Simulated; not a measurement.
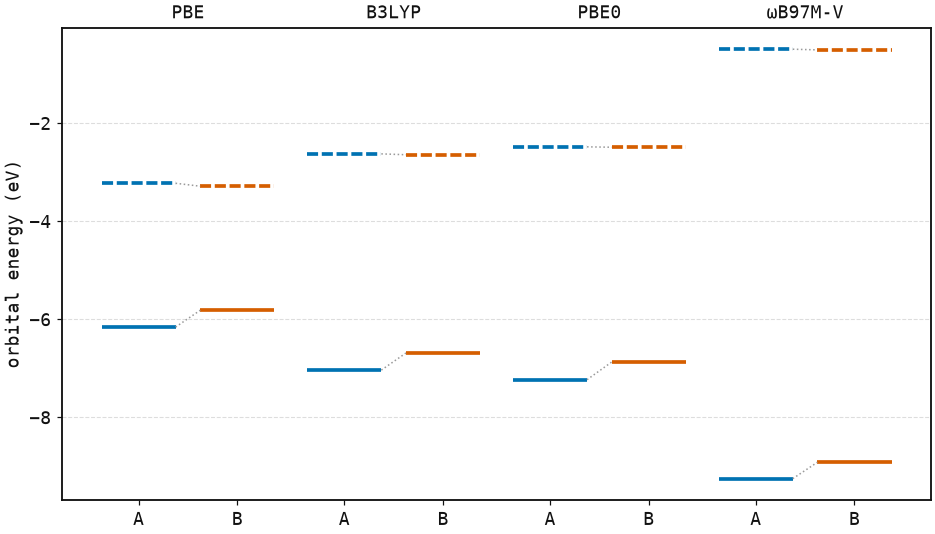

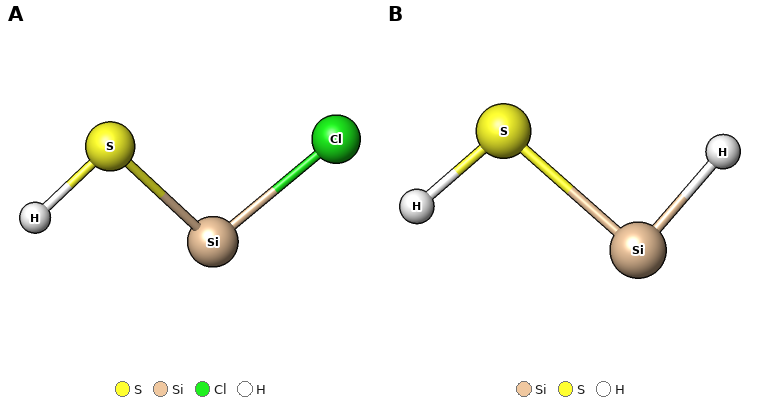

One change: A, SiHSCl (SMILES S[Si]Cl), becomes B, SiH₂S (SMILES [SiH]S). Cl on Si is replaced by H. HOMO (solid) and LUMO (dashed) computed in def2-TZVPP at PBE0-D4/def2-TZVP geometries, both minima by their frequencies, gas phase.

### What does the change do to HOMO and LUMO?

PBE: the HOMO rises by 0.34 eV, the LUMO falls by 0.06 eV, and the separation goes from 2.93 to 2.53 eV. B3LYP: the HOMO rises by 0.35 eV, the LUMO falls by 0.02 eV, and the separation goes from 4.41 to 4.04 eV. PBE0: the HOMO rises by 0.36 eV, the LUMO hardly moves, and the separation goes from 4.75 to 4.38 eV. ωB97M-V: the HOMO rises by 0.33 eV, the LUMO hardly moves, and the separation goes from 8.76 to 8.41 eV.

### Do the functionals agree on the effect?

They agree on the direction for both levels; the HOMO shift lies between 0.33 and 0.36 eV and the LUMO shift between −0.06 and −0.01 eV, while the separations themselves differ by up to 5.9 eV between functionals.
